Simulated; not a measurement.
**Li2P: geometry relaxation**

Li2P (P-6m2, 6 atoms in the cell), set up with DFT, pbe96, plane waves, PAW.

The structure was made by a generator, so it may or may not be a known phase.

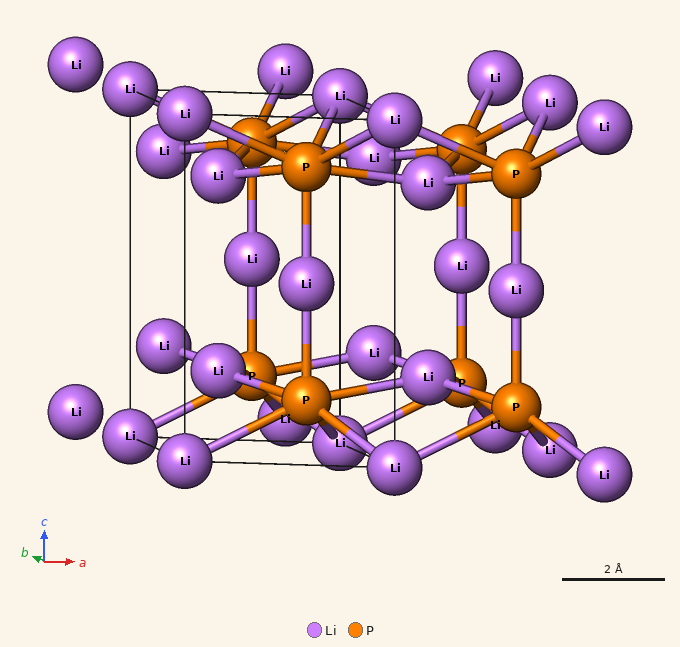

*The input geometry (ball-and-stick view of the cell of the calculation, repeated 2 × 2 × 1, seen slightly off an axis).*

The input:
```yaml
crystal:
  lattice:
    - [4.3073171614, 0.0, 0.0]
    - [-2.1536585807, 3.7302460839, 0.0]
    - [0.0, 0.0, 6.91730528]
  atoms:
    - { symbol: Li, position: [0.0, 0.0, 0.0] }
    - { symbol: Li, position: [0.3333333333, 0.6666666667, 0.2194820382] }
    - { symbol: Li, position: [0.6666666667, 0.3333333333, 0.5] }
    - { symbol: Li, position: [0.3333333333, 0.6666666667, 0.7805179618] }
    - { symbol: P, position: [0.6666666667, 0.3333333333, 0.1640221953] }
    - { symbol: P, position: [0.6666666667, 0.3333333333, 0.8359778047] }
basis:
  ecutwfc: 420
kpoints:
  mp_grid: { grid: [12, 12, 6] }
hamiltonian:
  xc: pbe96
scf:
  occupations: { method: gaussian, width: 0.1 }
  max_iter: 60
output:
  forces: true
  eigenvalues: true
  stress: true
relax:
  adjacent_minimum: "off"
  f_tol: 0.01
  max_steps: 80
  cell: { stress_tol: 0.05 }
```

Launched with:
```bash
dft run input.yaml --threads 1 --pin off --max-ram 2048MiB --backend cpu --events-out ev --progress --plain --runs-dir out
```

What the program printed:
```
Error: YAML parse error: error: line 18 column 7: hamiltonian.xc: unknown variant `pbe96`, expected one of `lda`, `lda-pw`, `pw92`, `pbe`, `pbesol`, `rpbe`, `revpbe`, `blyp`, `pbe0`, `revpbe0`, `b3lyp`, `b3lyp5`, `hse06`, `wpbeh`, `hiss`, `lc_wpbe`, `cam_b3lyp`, `hf`, `r2scan`, `r2scanh`, `r2scan0`, `r2scan50`
  --> <input>:18:7
   |
16 |   mp_grid: { grid: [12, 12, 6] }
17 | hamiltonian:
18 |   xc: pbe96
   |       ^ hamiltonian.xc: unknown variant `pbe96`, expected one of `lda`, `lda-pw`, `pw92`, `pbe`, `pbesol`, `rpbe`, `revpbe`, `blyp`, `pbe0`, `revpbe0`, `b3lyp`, `b3lyp5`, `hse06`, `wpbeh`, `hiss`, `lc_wpbe`, `cam_b3lyp`, `hf`, `r2scan`, `r2scanh`, `r2scan0`, `r2scan50`
19 | scf:
20 |   occupations: { method: gaussian, width: 0.1 }
   |
```

Outcome:

- outcome: refused by the program
- space group (tolerance 0.01 Å): P-6m2 (187)
- hardware: 1 thread of Intel Xeon (Granite Rapids), 64 GiB of memory available, shared host

Diagnosis:

The input was spoiled on purpose: an unknown functional (`hamiltonian.xc`). The program refused the input: “YAML parse error: error: line 18 column 7: hamiltonian.xc: unknown variant `pbe96`, expected one of `lda`, `lda-pw`, `pw92`, `pbe`, `pbesol`, `rpbe`, `revpbe`, `blyp`, `pbe0`, `revpbe0`, `b3lyp`, `b3lyp5`, `hse06`, `wpbeh`, `hiss`, `lc_wpbe`, `cam_b3lyp`, `hf`, `r2scan`, `r2scanh`, `r2scan0`, `r2scan50` --> …”

Cost: the run behind this (6 atoms in its input) lasted 0.02 s of wall time on one thread of Intel Xeon 6975P-C (Granite Rapids). The machine was shared, so the time is rough. The program was a development build.
